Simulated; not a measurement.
CH9ClSi2: several calculations on one system

### Relaxation

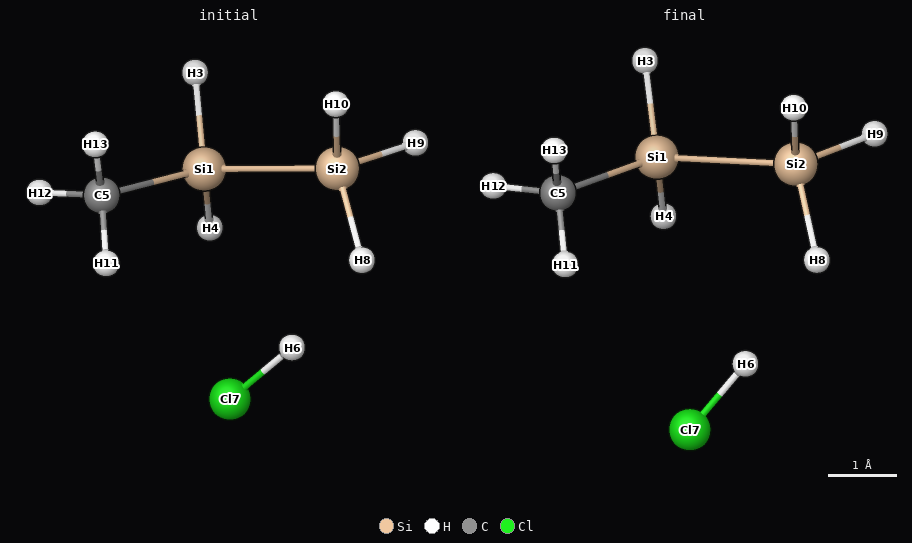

The structure of CH₉ClSi₂ before (left) and after (right) a relaxation, at one scale.

Style: ball-and-stick. Shown face on.

The run was meant to prepare an end point of a later path (reaction) calculation, from a guessed geometry; whether the relaxed structure still is that end point isn't judged here.

Computed with RKS revPBE-D4/6-31G*. (no spin polarisation; force threshold 0.03 eV/Å; at most 50 steps)

Q: Summarise the run.

A: The largest move after the best rigid fit is that of Cl7, 0.58 Å. By element the largest moves are Cl 0.58 Å, H 0.26 Å, Si 0.19 Å, C 0.06 Å. Some distances before and after: Si1–Si2 2.259 → 2.355 Å, H6–Cl7 1.318 → 1.302 Å, Si1–H4 1.498 → 1.503 Å, Si1–H3 1.510 → 1.505 Å. Bond angles that change, for instance: Si2–Si1–H3 103.7° → 107.2°, H3–Si1–C5 108.2° → 110.7°, Si2–Si1–H4 110.9° → 108.6°. After 9 accepted moves (10 points after the start) the energy has fallen by 13.3 kJ/mol. The largest force component goes from 0.96 to 0.0067 eV/Å. The line search rejected the trial step at point 3 of the run, counted from 0. The forces were under the threshold at step 7 (counted from 0), but the run went on from there.

### Relaxation

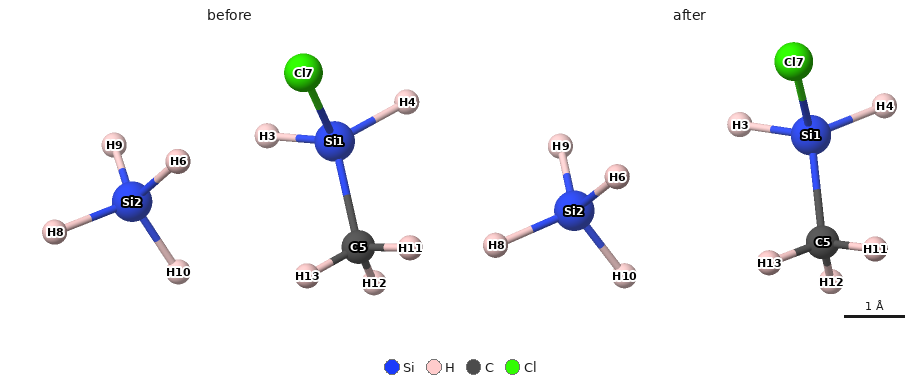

The structure of CH$_{9}$ClSi$_{2}$ before (left) and after (right) a relaxation, at one scale.

A ball-and-stick model, seen face on.

The run was meant to prepare an end point of a later path (reaction) calculation, from a guessed geometry; whether the relaxed structure still is that end point isn't judged here.

The calculation used RKS revPBE-D4/6-31G* in the program.

Input
```yaml
crystal:
  periodic: [false, false, false]
  atoms:
    - { symbol: Si, position_ang: [-1.2424, 0.831707, 0.076486] }
    - { symbol: Si, position_ang: [1.194139, -1.556397, 0.982602] }
    - { symbol: H, position_ang: [-1.311415, -0.583891, 0.551571] }
    - { symbol: H, position_ang: [-2.64237, 1.335343, -0.101545] }
    - { symbol: C, position_ang: [-0.250853, 1.044266, -1.507024] }
    - { symbol: H, position_ang: [1.124324, -0.154544, 1.345202] }
    - { symbol: Cl, position_ang: [-0.376001, 1.992801, 1.621315] }
    - { symbol: H, position_ang: [2.548392, -2.109014, 1.32528] }
    - { symbol: H, position_ang: [0.146316, -2.338448, 1.718118] }
    - { symbol: H, position_ang: [0.98129, -1.718675, -0.494397] }
    - { symbol: H, position_ang: [-0.267577, 2.098814, -1.832405] }
    - { symbol: H, position_ang: [-0.701177, 0.426555, -2.307162] }
    - { symbol: H, position_ang: [0.797532, 0.731483, -1.378042] }
basis:
  gaussian: { orbitals: "6-31G*" }
hamiltonian:
  xc: revpbe
  dispersion: d4
relax:
  f_tol: 0.03
  max_steps: 50
```

Command:
```bash
dft run input.yaml --threads 2 --pin off --max-ram 3072MiB --backend cpu --events-out ev --progress --plain --runs-dir out
```

Summarise the run.

Answer. Cl7 moves most after the best rigid fit: 0.54 Å. By element the largest moves are Cl 0.54 Å, H 0.45 Å, Si 0.34 Å, C 0.11 Å. Near-neighbour distances that change, for instance: Si2–H6 1.450 → 1.498 Å, Si1–Cl7 2.118 → 2.094 Å. Over 8 accepted moves (9 points after the start) the energy falls by 0.139 eV. The largest force component goes from 1.1 to 0.016 eV/Å. The line search rejected the trial step at point 3 of the run, counted from 0. Cost: 15 s on 2 threads of Intel(R) Xeon(R) Platinum 8488C (Sapphire Rapids) (shared host), peak memory 0.16 GiB.

Limits of the set-up: the start holds two separate molecules, 2.6 Å apart at their closest, whose relative position is a soft coordinate.

### Path

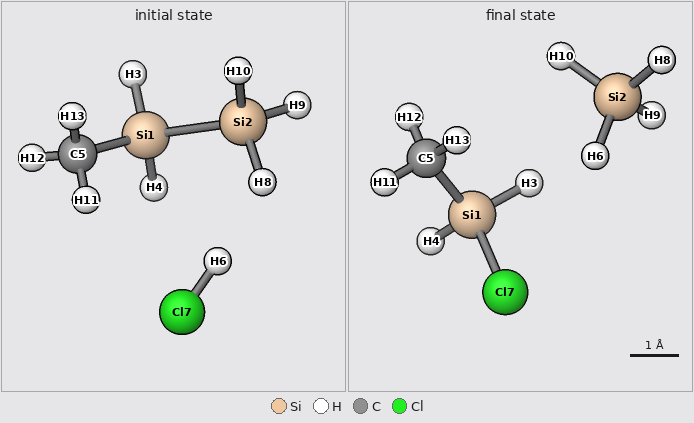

The two relaxed end points of a path for CH₉ClSi₂. Style: ball-and-stick. Shown at a tilt.

Computed with RKS revPBE-D4/6-31G* in the program.

Settings: 7 movable images; climbing image; force threshold 0.03 eV/Å; iteration limit 60.

Start:
```xyz
13

Si   -1.0434   -0.3799   -0.3630
Si    0.6729   -1.5148    0.7819
H    -1.8345   -1.4137   -1.1181
H    -1.9629    0.2439    0.6487
C    -0.3475    0.9311   -1.5501
H     1.0915    1.2807    1.8809
Cl    0.7779    2.5439    1.9298
H     1.4801   -0.5680    1.6419
H     0.1446   -2.5799    1.6995
H     1.6492   -2.1458   -0.1705
H     0.1944    1.7127   -0.9925
H    -1.1668    1.4141   -2.1099
H     0.3446    0.4757   -2.2785
```

End:
```xyz
13

Si   -1.5473    0.8713   -0.0778
Si    1.5295   -1.6482    1.1035
H    -1.4567   -0.4982    0.5222
H    -2.9576    1.1226   -0.5195
C    -0.3289    1.0940   -1.4962
H     1.4641   -0.1873    1.4301
Cl   -1.1173    2.2455    1.4426
H     2.8832   -2.1842    1.4649
H     0.4735   -2.3862    1.8701
H     1.3007   -1.8379   -0.3672
H    -0.4078    2.1082   -1.9230
H    -0.5427    0.3621   -2.2966
H     0.7073    0.9383   -1.1531
```

Predict the minimum-energy path and its barrier.

The highest point, image 3, lies 32.5 kcal/mol above the start and 53.7 kcal/mol above the end; the end is at −21.2 kcal/mol relative to the start. Breaking: H6–Cl7 (1.30 → 1.82 at the top → 3.55 Å), Si1–Si2 (2.35 → 2.61 at the top → 4.15 Å). Forming: Si1–Cl7 (4.14 → 2.67 at the top → 2.09 Å), Si2–H6 (3.03 → 1.73 at the top → 1.50 Å). The band converged in 20 iterations. The largest component of the band force went from 6.1 to 0.017 eV/Å. The climbing image converged on the top of the path. Its vibrational analysis gives one imaginary mode (664i cm⁻¹), as a transition state must have.

Energies of the converged images:

```
image  path (Å)  E (kcal/mol)
    0      0.00           0.0
    1      1.12           1.2
    2      2.23           6.9
    3      3.35          32.5
    4      4.30          10.9
    5      5.25         -10.7
    6      6.20         -20.0
    7      7.15         -21.1
    8      8.10         -21.2
```

The geometry at the top of the path:

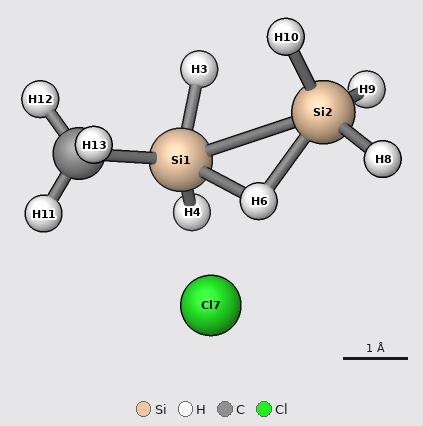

The run took 3.2 min on 2 threads of Intel(R) Xeon(R) Platinum 8488C (Sapphire Rapids) (shared host), peak memory 0.16 GiB.
